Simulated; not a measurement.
# CH6BBrFN: two geometries relaxed, part 3 of 4

Are the two ends of the reaction (ligand exchange) separate minima, and which lies lower? Each is relaxed from a guess. Meant to form: B1–Br10, H11–F2; to break: B1–F2, H11–Br10. The start is a guess near the saddle point, from which both ends are pulled out.

RKS B3LYP/def2-SVP. The steps go on from the part before.

## 4. Relaxing end B

It starts where the restrained run ended.

The input, input.yaml:

```yaml
crystal:
  periodic: [false, false, false]
  atoms:
    - { symbol: B, position_ang: [-0.10691, 0.637052, -0.512722] }
    - { symbol: F, position_ang: [0.059097, -0.104602, 1.901805] }
    - { symbol: C, position_ang: [1.307441, 0.023672, -0.793205] }
    - { symbol: H, position_ang: [1.259808, -1.067443, -0.945447] }
    - { symbol: H, position_ang: [1.72286, 0.477969, -1.710846] }
    - { symbol: H, position_ang: [2.024522, 0.224326, 0.016884] }
    - { symbol: "N", position_ang: [-1.330615, 0.059239, -0.824664] }
    - { symbol: H, position_ang: [-1.412491, -0.910267, -1.109834] }
    - { symbol: H, position_ang: [-2.213617, 0.536908, -0.683828] }
    - { symbol: Br, position_ang: [-0.206926, 2.583318, 0.046189] }
    - { symbol: H, position_ang: [0.023832, 0.797428, 2.117169] }
basis:
  gaussian: { orbitals: def2-SVP }
hamiltonian:
  xc: b3lyp
relax:
  f_tol: 0.03
  max_steps: 50
```

Run with:

```bash
> dft run input.yaml --threads 4 --pin off --max-ram 5120MiB --backend cpu --events-out ev --progress --plain --runs-dir out
```

What it wrote:

```text
Warning: RAYON_NUM_THREADS=4 ignored (pool sized by the plan → 4); use --threads N
The last accepted step is kept in <dir> (removed where the run ends without a failure and the disk answers)
Engine: dft, aarch64-unknown-linux-gnu
Functional definition: B3LYP
  parameter a0 = 0.2
  parameter ax = 0.72
  parameter ac = 0.81
  exchange = (1 - a0 - ax)*slater_x + ax*b88_x + a0*exact_x
  correlation = (1 - ac)*vwn_rpa_c + ac*lyp_c
1289 factors; integrals over basis functions are off by at most 4.2e-4 eV
mean field evaluation 1: about -76044.7223 eV, gradient 7.0e1 eV
mean field evaluation 2: about -76035.6419 eV, gradient 9.3e1 eV
mean field evaluation 4: about -76054.8892 eV, gradient 4.4e0 eV
mean field evaluation 8: about -76054.9581 eV, gradient 8.4e-2 eV
mean field evaluation 16: about -76054.9581 eV, gradient 1.5e-5 eV
mean field -76054.95808450 eV, -2794.9681577031 hartree, gradient 1.5e-5 eV, S^2 0.000000; 0 other end points of the search recorded, 0 dependent functions left out
the calculation of the forces begins
reference -76054.95833127 eV, -2794.9681667718 hartree; 34, 34 occupied and 84, 84 virtual orbitals, 1289 factors
relax step   1: F+E_penalty+E_count = -76054.95808450 eV  Δ(F+E_penalty+E_count) = +0.000e0 eV  max|allowed force component| = 4.424e-1 eV/Å  Δτ_max = 0.0000 Å  (26 SCF iters, accepted)
these checks for a lower state are left out or cut short: starts, cluster_reference, orbital_swaps, neighbouring_geometries, increment
1289 factors; integrals over basis functions are off by at most 4.1e-4 eV
mean field -76054.96850755 eV, -2794.9685407432 hartree, gradient 2.1e-5 eV, S^2 0.000000; 0 other end points of the search recorded, 0 dependent functions left out
the calculation of the forces begins
reference -76054.96875052 eV, -2794.9685496721 hartree; 34, 34 occupied and 84, 84 virtual orbitals, 1289 factors
relax step   2: F+E_penalty+E_count = -76054.96850755 eV  Δ(F+E_penalty+E_count) = -1.042e-2 eV  max|allowed force component| = 2.565e0 eV/Å  Δτ_max = 0.1945 Å  (34 SCF iters, accepted)
these checks for a lower state are left out or cut short: starts, cluster_reference, orbital_swaps, neighbouring_geometries, increment
1289 factors; integrals over basis functions are off by at most 4.1e-4 eV
mean field -76055.02225730 eV, -2794.9705160101 hartree, gradient 8.7e-6 eV, S^2 0.000000; 0 other end points of the search recorded, 0 dependent functions left out
the calculation of the forces begins
reference -76055.02249711 eV, -2794.9705248229 hartree; 34, 34 occupied and 84, 84 virtual orbitals, 1289 factors
relax step   3: F+E_penalty+E_count = -76055.02225730 eV  Δ(F+E_penalty+E_count) = -5.375e-2 eV  max|allowed force component| = 1.813e0 eV/Å  Δτ_max = 0.1919 Å  (27 SCF iters, accepted)
these checks for a lower state are left out or cut short: starts, cluster_reference, orbital_swaps, neighbouring_geometries, increment
1289 factors; integrals over basis functions are off by at most 4.0e-4 eV
mean field evaluation 32: about -76054.9810 eV, gradient 4.3e0 eV
mean field -76055.06517215 eV, -2794.9720931018 hartree, gradient 2.0e-5 eV, S^2 0.000000; 0 other end points of the search recorded, 0 dependent functions left out
the calculation of the forces begins
reference -76055.06541317 eV, -2794.9721019593 hartree; 34, 34 occupied and 84, 84 virtual orbitals, 1289 factors
relax step   4: F+E_penalty+E_count = -76055.06517215 eV  Δ(F+E_penalty+E_count) = -4.291e-2 eV  max|allowed force component| = 7.189e-1 eV/Å  Δτ_max = 0.0937 Å  (28 SCF iters, accepted)
these checks for a lower state are left out or cut short: starts, cluster_reference, orbital_swaps, neighbouring_geometries, increment
1289 factors; integrals over basis functions are off by at most 4.0e-4 eV
mean field -76055.08022823 eV, -2794.9726464025 hartree, gradient 6.8e-6 eV, S^2 0.000000; 0 other end points of the search recorded, 0 dependent functions left out
the calculation of the forces begins
reference -76055.08047028 eV, -2794.9726552976 hartree; 34, 34 occupied and 84, 84 virtual orbitals, 1289 factors
relax step   5: F+E_penalty+E_count = -76055.08022823 eV  Δ(F+E_penalty+E_count) = -1.506e-2 eV  max|allowed force component| = 4.467e-1 eV/Å  Δτ_max = 0.1658 Å  (29 SCF iters, accepted)
these checks for a lower state are left out or cut short: starts, cluster_reference, orbital_swaps, neighbouring_geometries, increment
1289 factors; integrals over basis functions are off by at most 4.0e-4 eV
mean field -76055.08578174 eV, -2794.9728504901 hartree, gradient 2.1e-5 eV, S^2 0.000000; 0 other end points of the search recorded, 0 dependent functions left out
the calculation of the forces begins
reference -76055.08602329 eV, -2794.9728593671 hartree; 34, 34 occupied and 84, 84 virtual orbitals, 1289 factors
relax step   6: F+E_penalty+E_count = -76055.08578174 eV  Δ(F+E_penalty+E_count) = -5.554e-3 eV  max|allowed force component| = 1.150e-1 eV/Å  Δτ_max = 0.0257 Å  (29 SCF iters, accepted)
these checks for a lower state are left out or cut short: starts, cluster_reference, orbital_swaps, neighbouring_geometries, increment
1289 factors; integrals over basis functions are off by at most 4.0e-4 eV
mean field -76055.08855661 eV, -2794.9729524650 hartree, gradient 2.1e-5 eV, S^2 0.000000; 0 other end points of the search recorded, 0 dependent functions left out
the calculation of the forces begins
reference -76055.08879759 eV, -2794.9729613206 hartree; 34, 34 occupied and 84, 84 virtual orbitals, 1289 factors
relax step   7: F+E_penalty+E_count = -76055.08855661 eV  Δ(F+E_penalty+E_count) = -2.775e-3 eV  max|allowed force component| = 2.075e-1 eV/Å  Δτ_max = 0.0583 Å  (28 SCF iters, accepted)
these checks for a lower state are left out or cut short: starts, cluster_reference, orbital_swaps, neighbouring_geometries, increment
1289 factors; integrals over basis functions are off by at most 4.0e-4 eV
mean field evaluation 64: about -76055.0955 eV, gradient 2.4e-4 eV
mean field -76055.09547868 eV, -2794.9732068463 hartree, gradient 2.1e-5 eV, S^2 0.000000; 0 other end points of the search recorded, 0 dependent functions left out
the calculation of the forces begins
reference -76055.09571864 eV, -2794.9732156647 hartree; 34, 34 occupied and 84, 84 virtual orbitals, 1289 factors
relax step   8: F+E_penalty+E_count = -76055.09547868 eV  Δ(F+E_penalty+E_count) = -6.922e-3 eV  max|allowed force component| = 7.277e-2 eV/Å  Δτ_max = 0.1150 Å  (28 SCF iters, accepted)
these checks for a lower state are left out or cut short: starts, cluster_reference, orbital_swaps, neighbouring_geometries, increment
1289 factors; integrals over basis functions are off by at most 3.9e-4 eV
mean field -76055.09709862 eV, -2794.9732663780 hartree, gradient 2.0e-5 eV, S^2 0.000000; 0 other end points of the search recorded, 0 dependent functions left out
the calculation of the forces begins
reference -76055.09733883 eV, -2794.9732752053 hartree; 34, 34 occupied and 84, 84 virtual orbitals, 1289 factors
relax step   9: F+E_penalty+E_count = -76055.09709862 eV  Δ(F+E_penalty+E_count) = -1.620e-3 eV  max|allowed force component| = 2.304e-1 eV/Å  Δτ_max = 0.1173 Å  (28 SCF iters, accepted)
these checks for a lower state are left out or cut short: starts, cluster_reference, orbital_swaps, neighbouring_geometries, increment
1289 factors; integrals over basis functions are off by at most 4.0e-4 eV
mean field -76055.09929786 eV, -2794.9733471985 hartree, gradient 2.1e-5 eV, S^2 0.000000; 0 other end points of the search recorded, 0 dependent functions left out
the calculation of the forces begins
reference -76055.09953764 eV, -2794.9733560104 hartree; 34, 34 occupied and 84, 84 virtual orbitals, 1289 factors
relax step  10: F+E_penalty+E_count = -76055.09929786 eV  Δ(F+E_penalty+E_count) = -2.199e-3 eV  max|allowed force component| = 2.090e-1 eV/Å  Δτ_max = 0.0490 Å  (30 SCF iters, accepted)
these checks for a lower state are left out or cut short: starts, cluster_reference, orbital_swaps, neighbouring_geometries, increment
1289 factors; integrals over basis functions are off by at most 4.0e-4 eV
mean field -76055.10086268 eV, -2794.9734047047 hartree, gradient 2.1e-5 eV, S^2 0.000000; 0 other end points of the search recorded, 0 dependent functions left out
the calculation of the forces begins
reference -76055.10110262 eV, -2794.9734135220 hartree; 34, 34 occupied and 84, 84 virtual orbitals, 1289 factors
relax step  11: F+E_penalty+E_count = -76055.10086268 eV  Δ(F+E_penalty+E_count) = -1.565e-3 eV  max|allowed force component| = 7.317e-2 eV/Å  Δτ_max = 0.0257 Å  (28 SCF iters, accepted)
these checks for a lower state are left out or cut short: starts, cluster_reference, orbital_swaps, neighbouring_geometries, increment
1289 factors; integrals over basis functions are off by at most 4.0e-4 eV
mean field -76055.10214865 eV, -2794.9734519630 hartree, gradient 2.0e-5 eV, S^2 0.000000; 0 other end points of the search recorded, 0 dependent functions left out
the calculation of the forces begins
reference -76055.10238888 eV, -2794.9734607913 hartree; 34, 34 occupied and 84, 84 virtual orbitals, 1289 factors
relax step  12: F+E_penalty+E_count = -76055.10214865 eV  Δ(F+E_penalty+E_count) = -1.286e-3 eV  max|allowed force component| = 6.236e-2 eV/Å  Δτ_max = 0.0599 Å  (28 SCF iters, accepted)
these checks for a lower state are left out or cut short: starts, cluster_reference, orbital_swaps, neighbouring_geometries, increment
1289 factors; integrals over basis functions are off by at most 4.0e-4 eV
mean field evaluation 96: about -76055.0754 eV, gradient 1.0e-2 eV
mean field -76055.10229606 eV, -2794.9734573801 hartree, gradient 2.1e-5 eV, S^2 0.000000; 0 other end points of the search recorded, 0 dependent functions left out
the calculation of the forces begins
reference -76055.10253654 eV, -2794.9734662179 hartree; 34, 34 occupied and 84, 84 virtual orbitals, 1289 factors
relax step  13: F+E_penalty+E_count = -76055.10229606 eV  Δ(F+E_penalty+E_count) = -1.474e-4 eV  max|allowed force component| = 3.524e-2 eV/Å  Δτ_max = 0.0335 Å  (28 SCF iters, accepted)
these checks for a lower state are left out or cut short: starts, cluster_reference, orbital_swaps, neighbouring_geometries, increment
1289 factors; integrals over basis functions are off by at most 4.0e-4 eV
mean field -76055.10238138 eV, -2794.9734605159 hartree, gradient 2.1e-5 eV, S^2 0.000000; 0 other end points of the search recorded, 0 dependent functions left out
the calculation of the forces begins
reference -76055.10262212 eV, -2794.9734693626 hartree; 34, 34 occupied and 84, 84 virtual orbitals, 1289 factors
relax step  14: F+E_penalty+E_count = -76055.10238138 eV  Δ(F+E_penalty+E_count) = -8.533e-5 eV  max|allowed force component| = 7.552e-2 eV/Å  Δτ_max = 0.0175 Å  (29 SCF iters, accepted)
these checks for a lower state are left out or cut short: starts, cluster_reference, orbital_swaps, neighbouring_geometries, increment
1289 factors; integrals over basis functions are off by at most 4.0e-4 eV
mean field -76055.10248489 eV, -2794.9734643197 hartree, gradient 2.4e-5 eV, S^2 0.000000; 0 other end points of the search recorded, 0 dependent functions left out
the calculation of the forces begins
reference -76055.10272555 eV, -2794.9734731637 hartree; 34, 34 occupied and 84, 84 virtual orbitals, 1289 factors
relax step  15: F+E_penalty+E_count = -76055.10248489 eV  Δ(F+E_penalty+E_count) = -1.035e-4 eV  max|allowed force component| = 2.742e-2 eV/Å  Δτ_max = 0.0124 Å  (23 SCF iters, accepted)
1289 factors; integrals over basis functions are off by at most 4.0e-4 eV
mean field evaluation 128: about -76055.1025 eV, gradient 7.9e-4 eV
mean field -76055.10248489 eV, -2794.9734643197 hartree, gradient 2.4e-5 eV, S^2 0.000000; 1 other end points of the search recorded, 0 dependent functions left out
the calculation of the forces begins
reference -76055.10272555 eV, -2794.9734731637 hartree; 34, 34 occupied and 84, 84 virtual orbitals, 1289 factors
Total energy: -76055.10272555 eV, -2794.9734731637 hartree
Atom 0 at    -0.169200     0.610874    -0.625793 Å, force     0.005485     0.009032    -0.013493 eV/Å
Atom 1 at     0.361997     0.175464     2.365775 Å, force     0.000449    -0.002078     0.002756 eV/Å
Atom 2 at     1.252105    -0.011877    -0.828189 Å, force     0.006568    -0.005745     0.027418 eV/Å
Atom 3 at     1.224170    -0.991304    -1.332621 Å, force    -0.003972    -0.000110    -0.003850 eV/Å
Atom 4 at     1.916351     0.658408    -1.397040 Å, force    -0.009001     0.008353    -0.005633 eV/Å
Atom 5 at     1.710575    -0.152577     0.165368 Å, force     0.005728    -0.006372    -0.004433 eV/Å
Atom 6 at    -1.379767     0.006872    -0.928854 Å, force    -0.002902    -0.002716    -0.001679 eV/Å
Atom 7 at    -1.427040    -0.931316    -1.311433 Å, force    -0.005140     0.000457     0.000245 eV/Å
Atom 8 at    -2.281888     0.433640    -0.753657 Å, force     0.002950    -0.003365    -0.000423 eV/Å
Atom 9 at    -0.286883     2.441591     0.157439 Å, force     0.000488    -0.000535     0.000540 eV/Å
Atom 10 at     0.206581     1.017826     1.990506 Å, force    -0.000653     0.003080    -0.001448 eV/Å
Dipole moment:    -0.331815    -0.201536    -0.466934 e Å
```

Run time: 30 s. Hardware: 4 threads of Arm Neoverse V2, shared host; peak memory 0.3 GiB.

The steps of the relaxation:

```
step  energy from step 1 (eV)  largest force component (eV/Å)
   1                   0.0000                          0.4424
   2                  -0.0104                          2.5645
   3                  -0.0642                          1.8130
   4                  -0.1071                          0.7189
   5                  -0.1221                          0.4467
   6                  -0.1277                          0.1150
   7                  -0.1305                          0.2075
   8                  -0.1374                          0.0728
   9                  -0.1390                          0.2304
  10                  -0.1412                          0.2090
  11                  -0.1428                          0.0732
  12                  -0.1441                          0.0624
  13                  -0.1442                          0.0352
  14                  -0.1443                          0.0755
  15                  -0.1444                          0.0274
```

Step 1 is the start.

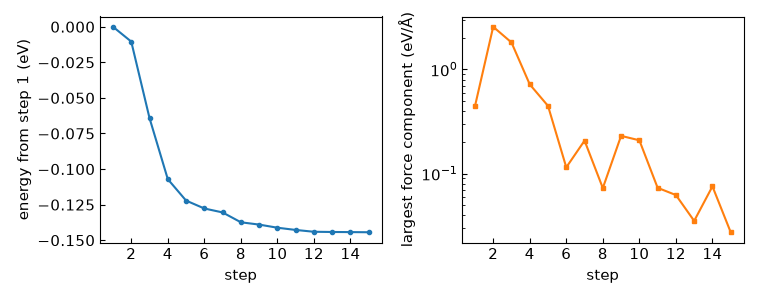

Energy and largest force along the relaxation.

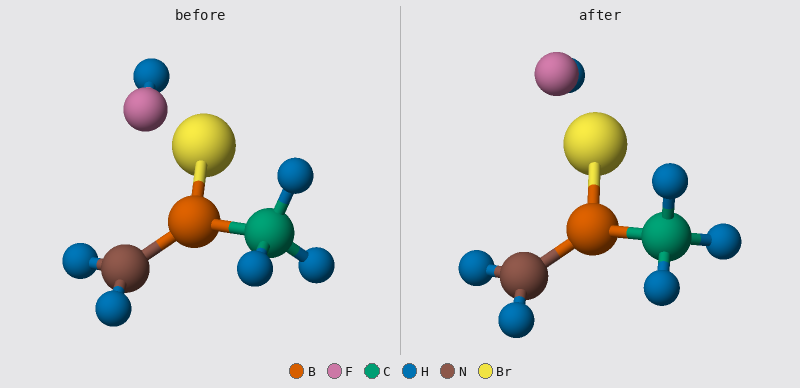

The structure before (left) and after (right), drawn at the same scale.

After: Bond lengths: B1–C3 1.565 Å, C3–H4 1.102 Å, C3–H5 1.102 Å, C3–H6 1.103 Å, B1–N7 1.386 Å, N7–H8 1.014 Å, N7–H9 1.013 Å, B1–Br10 1.995 Å, F2–H11 0.935 Å. Angles: B1–C3–H4 112.9°, B1–C3–H5 111.9°, B1–C3–H6 108.2°, H4–C3–H5 108.6°, H4–C3–H6 108.0°, H5–C3–H6 107.0°, C3–B1–N7 126.3°, C3–B1–Br10 118.0°, N7–B1–Br10 115.7°, B1–N7–H8 121.7°, B1–N7–H9 123.8°, H8–N7–H9 114.4°.

## 5. Vibrations at the top

The geometry is the highest inner image of the first converged band.

The input, input.yaml:

```yaml
crystal:
  periodic: [false, false, false]
  atoms:
    - { symbol: B, position_ang: [-0.086388, 0.301472, -0.165211] }
    - { symbol: F, position_ang: [-0.160308, 0.150171, 1.517924] }
    - { symbol: C, position_ang: [1.35909, -0.022943, -0.671254] }
    - { symbol: H, position_ang: [1.519669, -1.115238, -0.700823] }
    - { symbol: H, position_ang: [1.507401, 0.367731, -1.691282] }
    - { symbol: H, position_ang: [2.13746, 0.419271, -0.033629] }
    - { symbol: "N", position_ang: [-1.28801, -0.184282, -0.696828] }
    - { symbol: H, position_ang: [-1.305927, -0.567824, -1.634138] }
    - { symbol: H, position_ang: [-2.197139, 0.118512, -0.369007] }
    - { symbol: Br, position_ang: [-0.188714, 2.599692, 0.366301] }
    - { symbol: H, position_ang: [-0.170134, 1.19104, 1.579446] }
basis:
  gaussian: { orbitals: def2-SVP }
hamiltonian:
  xc: b3lyp
phonons: {}
```

Run with:

```bash
> dft run input.yaml --threads 4 --pin off --max-ram 5120MiB --backend cpu --events-out ev --progress --plain --runs-dir out
```

What it wrote, shortened:

```text
Warning: RAYON_NUM_THREADS=4 ignored (pool sized by the plan → 4); use --threads N
[...]
Functional definition: B3LYP
[...]
1290 factors; integrals over basis functions are off by at most 4.4e-4 eV
[...]
mean field -76054.25802507 eV, -2794.9424309938 hartree, gradient 1.7e-5 eV, S^2 0.000000; 0 other end points of the search recorded, 0 dependent functions left out
[...]
reference -76054.25827175 eV, -2794.9424400590 hartree; 34, 34 occupied and 84, 84 virtual orbitals, 1290 factors
[...]
WARN: phonons: modes at or below zero, which the zero-point energy, F, S and C_V leave out: 1, the lowest at -420.76 cm⁻¹. A minimum has none, and a first-order saddle one
[...]
Atom 8 at    -2.197139     0.118512    -0.369007 Å, force    -0.000126    -0.000138    -0.000230 eV/Å
Atom 9 at    -0.188714     2.599692     0.366301 Å, force    -0.000168    -0.000031     0.000034 eV/Å
Atom 10 at    -0.170134     1.191040     1.579446 Å, force    -0.000014     0.000008    -0.000034 eV/Å
Dipole moment:    -0.195638    -0.453647    -0.203857 e Å
Vibrations: -420.76 129.74 166.86 238.69 291.16 317.12 367.38 378.17 441.96 460.30 720.53 810.83 838.99 853.75 1033.66 1097.42 1306.95 1408.45 1437.78 1440.71 1587.76 2150.30 3029.01 3105.29 3138.58 3599.39 3694.28 cm⁻¹, zero-point energy 2.110524 eV
```

It took 77 s on 4 threads of Arm Neoverse V2, shared host; peak memory 0.3 GiB.

Of 27 modes, 1 is imaginary by more than 30 cm⁻¹ (421i cm⁻¹).

## 6. Dynamics from the top

It starts at the highest inner image of the first converged band: 200 steps of 0.5 fs at constant energy, with velocities drawn for 300 K.

input.yaml: that of step 5 with these lines changed.

```diff
@@ -18,2 +18,8 @@
   xc: b3lyp
-phonons: {}
+md:
+  timestep: 0.5
+  n_steps: 200
+  ensemble: nve
+  temperature: 300.0
+  initial_velocities: maxwell_boltzmann
+  seed: 5365
```

Run with:

```bash
> dft run input.yaml --threads 4 --pin off --max-ram 5120MiB --backend cpu --events-out ev --progress --plain --runs-dir out
```

What it wrote, shortened:

```text
Warning: RAYON_NUM_THREADS=4 ignored (pool sized by the plan → 4); use --threads N
[...]
Functional definition: B3LYP
[...]
1290 factors; integrals over basis functions are off by at most 4.4e-4 eV
[...]
mean field -76054.25802507 eV, -2794.9424309938 hartree, gradient 1.7e-5 eV, S^2 0.000000; 0 other end points of the search recorded, 0 dependent functions left out
[...]
md step    96: t =    48.00 fs  T =   415.7 K  F+E_penalty+E_count = -76054.39189571 eV  E_kin = 0.483607 eV  conserved = -76053.90828844 eV  (29 SCF iters)
md step    97: t =    48.50 fs  T =   424.5 K  F+E_penalty+E_count = -76054.40217294 eV  E_kin = 0.493847 eV  conserved = -76053.90832640 eV  (29 SCF iters)
md step    98: t =    49.00 fs  T =   433.4 K  F+E_penalty+E_count = -76054.41252569 eV  E_kin = 0.504144 eV  conserved = -76053.90838198 eV  (29 SCF iters)
```

## 7. The log goes on: dynamics from the highest image of the converged band

Output, continued, shortened:

```text
md step    99: t =    49.50 fs  T =   441.6 K  F+E_penalty+E_count = -76054.42221381 eV  E_kin = 0.513785 eV  conserved = -76053.90842902 eV  (30 SCF iters)
[...]
md step   124: t =    62.00 fs  T =   647.2 K  F+E_penalty+E_count = -76054.66111623 eV  E_kin = 0.752881 eV  conserved = -76053.90823529 eV  (30 SCF iters)
[...]
Atom 7 at    -1.428118    -0.533972    -1.492749 Å, force    -0.079243    -0.678805    -0.273494 eV/Å
Atom 8 at    -2.049825     0.648124    -0.491731 Å, force    -0.773070     0.543708     0.201475 eV/Å
Atom 9 at    -0.226567     2.501782     0.277724 Å, force     0.767056    -0.105083     0.328103 eV/Å
Atom 10 at    -0.253719     0.629299     2.052349 Å, force     0.100423    -0.473582     0.606912 eV/Å
Dipole moment:    -0.206356    -0.217054    -0.600548 e Å
```

Wall time 5.7 min (4 threads of Arm Neoverse V2, shared host); peak memory 0.3 GiB.

(Part 3 of 4 ends here.)
